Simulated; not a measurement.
Single-point calculation of RbNdO2 (part 1 of 3)

The run: single-point calculation of RbNdO2 (4 atoms in the cell). Method and program: DFT PBEsol+U by linear response, scalar-relativistic, plane waves, PAW.

The run did not end well. It belongs to a series of runs on one base structure; here: U by self-consistent.

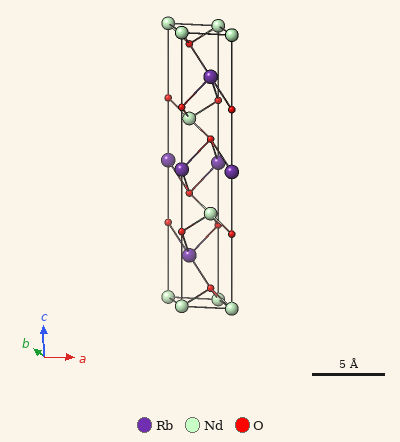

Fig. 1: The structure (ball-and-stick view of the cell 3 times as large as that of the calculation, set on its symmetry axes, seen slightly off an axis).

**The input**
```yaml
crystal:
  lattice:
    - [1.8193254345, 1.0503880294, 6.5243408059]
    - [-1.8193254345, 1.0503880294, 6.5243408059]
    - [0.0, -2.1007760587, 6.5243408059]
  atoms:
    - { symbol: Rb, position: [0.5, 0.5, 0.5] }
    - { symbol: Nd, position: [0.0, 0.0, 0.0], spin: 3.0 }
    - { symbol: O, position: [0.2725732401, 0.2725732401, 0.2725732401] }
    - { symbol: O, position: [0.7274267599, 0.7274267599, 0.7274267599] }
basis:
  ecutwfc: 420
  ecutrho_ratio: 4
kpoints:
  mp_grid: { grid: [6, 6, 6] }
hamiltonian:
  xc: pbesol
  hubbard:
    sites: [{ species: Nd, l: f, u_eff: self-consistent, starting_u: 6.0 }]
    lr: { qmesh: [2, 2, 2], max_cycles: 8 }
scf:
  occupations: { method: gaussian, width: 0.05 }
output:
  forces: true
  stress: true
  eigenvalues: true
  populations: true
  hubbard: { sites: [{ species: Nd, l: f }] }
  dos: { projected: true, de: 0.02 }
  write_density: true
  write_potential: true
  elf: true
  volumetric_format: npy
magnetization:
  spin_polarized: true
checkpoint:
  read: start.run
  write: ck
  compress: false
  write_wavefunctions: false
  write_every: 100000
```

Run as:
```bash
dft run input.yaml --threads 4 --pin off --max-ram 6144MiB --backend cpu --events-out ev --progress --plain --runs-dir out
```

**The program's output**
```
Warning: output.stress: scf.convergence.dr2_threshold = 1e-7 eV (the SCF's general default) is looser than the 4e-10 eV advised for a printed stress (1e-10 eV for each atom of the cell: 4). What an SCF threshold leaves in a stress goes as its square root, and in the free energy as the threshold itself, and one threshold admits the most on a small cell: of the crystals measured, under no hybrid functional and no lock of the moments, on runs that ended without the residual-converged pass, on stresses that held no estimate of that error, the worst erred by over 100 MPa in a component at 1e-7 eV an atom and by under 5 at 1e-10. Set scf.convergence.dr2_threshold to 4e-10 eV or tighter. The threshold is an SCF's pass mark: one that does not reach it within its budget of iterations ends unconverged, or closes short of it on a stop that the run arms, and scf.convergence.dr2_threshold's page says what that costs each kind of run
Warning: checkpoint.read: spin seed differs: saved a261f71bda89…, current cc94450a3843…; the loaded state replaces the seed-built initial guess (but the starting_ns of a DFT+U solve that opens without the state's occupation matrices), so the run may converge into the producing seed's basin, or, where the symmetry group that follows from this deck's starting moments and starting_ns does not hold the saved magnetisation, lose that magnetisation at its first build. Where atoms have moved since the state was saved, this difference can also decide whether moments are moved with them. A self-consistent run of this deck without the state starts from its starting moments and, under a DFT+U term, its starting_ns
Warning: checkpoint.read: hamiltonian.xc differs: saved pbe, current pbesol; the SCF iterates under this deck's functional from the saved state
Warning: checkpoint.read: the saved state's DFT+U term is not this run's: `term`: saved at its own U and V, current at U and V computed by this input's settings. As far as this difference goes, the run starts from the state. It converges under its own deck, and can end on the saved state's solution where another lies lower in energy: compare its result with that of a run that reads no state
Warning: checkpoint.read: basis.fft_grid_basis: the saved state records [[1, 0, -1], [0, 1, -1], [0, 0, 1]]; without it this run's FFT boxes would lie on [[1, -1, 0], [0, 1, 0], [0, -1, 1]]; this run lays them on the saved basis, on which the saved density and orbitals are stored
checkpoint.read: the saved state is not known to keep all of this run's symmetry; the run is made under 6 of its 12 symmetry operations, on 40 k-points of its mesh in the place of 32
Rb: projections on atomic orbitals take those of the free atom [Ar 3d10] 4s2 4p6 5s1, of charge +0.00 (hamiltonian.pseudopotentials.projection_atoms); the dataset's partial waves leave at most 2.5e-6 of an orbital's norm unspanned inside its sphere
Nd: projections on atomic orbitals take those of the free atom [Kr 4d10] 4f4 5s2 5p6 5d0 6s2, of charge +0.00 (hamiltonian.pseudopotentials.projection_atoms); the dataset's partial waves leave at most 1.1e-3 of an orbital's norm unspanned inside its sphere
O: projections on atomic orbitals take those of the free atom [He] 2s2 2p4, of charge +0.00 (hamiltonian.pseudopotentials.projection_atoms); the dataset's partial waves leave at most 1.9e-8 of an orbital's norm unspanned inside its sphere
Engine: dft, aarch64-unknown-linux-gnu
Pseudopotentials: kind: paw
Pseudopotential: Rb, paw, valence charge 9, recommended cutoff 420 eV (normal), Rb.paw
Pseudopotential: Nd, paw, valence charge 14, recommended cutoff 420 eV (normal), Nd.paw
Pseudopotential: O, paw, valence charge 6, recommended cutoff 420 eV (normal), O.paw
Functional definition: PBEsol
  exchange = pbesol_x
  correlation = pbesol_c
davidson cushion auto → on  (block headroom 4 < Hubbard manifold empty extent 6; pin scf.eigensolver.cushion to override)
LR-U cycle 1: input U_eff = [6.000] eV
Crystal: 4 atoms, lattice volume = 74.808 Å³
Basis set: ecut = 420 eV, 1443 PW (Γ), FFT grids on a1−a3, a2−a3, a3, exchange–correlation on 50×50×96 points (8 copies of the dense FFT grid, shifted against one another)
Bands: 23, of which v1, the nominal top of the filled ones, is band 18 counted from 1 (17 counted from 0)
Symmetry: 6 space group operations
k-points: 40 of 216
Non-local potential: Rb, projectors of the file, l = 0: 3, l = 1: 2, l = 2: 2
Non-local potential: Nd, projectors of the file, l = 0: 3, l = 1: 2, l = 2: 2, l = 3: 3
Non-local potential: O, projectors of the file, l = 0: 2, l = 1: 2, l = 2: 1
PAW form: soft (Blöchl's): semilocal exchange-correlation on the pseudo side does not see the compensation charge
PAW frozen core: Rb, regenerated for the run's functional, and the local potential with it (the file was generated under x = pbe(κ = 0.804, μ = 0.2195149727645171), c = pbe(β = 0.06672455060314922))
PAW frozen core: Nd, regenerated for the run's functional, and the local potential with it (the file was generated under x = pbe(κ = 0.804, μ = 0.2195149727645171), c = pbe(β = 0.06672455060314922))
PAW frozen core: O, regenerated for the run's functional, and the local potential with it (the file was generated under x = pbe(κ = 0.804, μ = 0.2195149727645171), c = pbe(β = 0.06672455060314922))
PAW one-centre angular grid: Rb, 110 points (default); XC on 64 Gauss nodes
PAW one-centre angular grid: Nd, 590 points (default); XC on 64 Gauss nodes
PAW one-centre angular grid: O, 110 points (default); XC on 64 Gauss nodes
Initial density: read from a saved state, or passed on in memory by an earlier SCF of this step, an earlier step, the calling program or the single point that the run made first
Starting moments: Σ|m| = 3 μB on 1 of 4 sites; this step starts from the density that it was given
Initial wavefunctions: pseudopotential atomic-orbital guess
Functional: x = pbesol(κ = 0.804, μ = 0.12345679012345678), c = pbesol(β = 0.046)
iter 1 solved again at ethr=2.63e-4 eV; its pass at ethr=1.00e-1 eV (dr2=9.21e-2 eV) is discarded
```

Timing: the run behind this (4 atoms in its input) was stopped at its time limit after 3.6 min of wall time on 4 threads of Arm Neoverse V2, with a peak memory of 0.84 GiB. The host was shared with other jobs. The program was a development build.
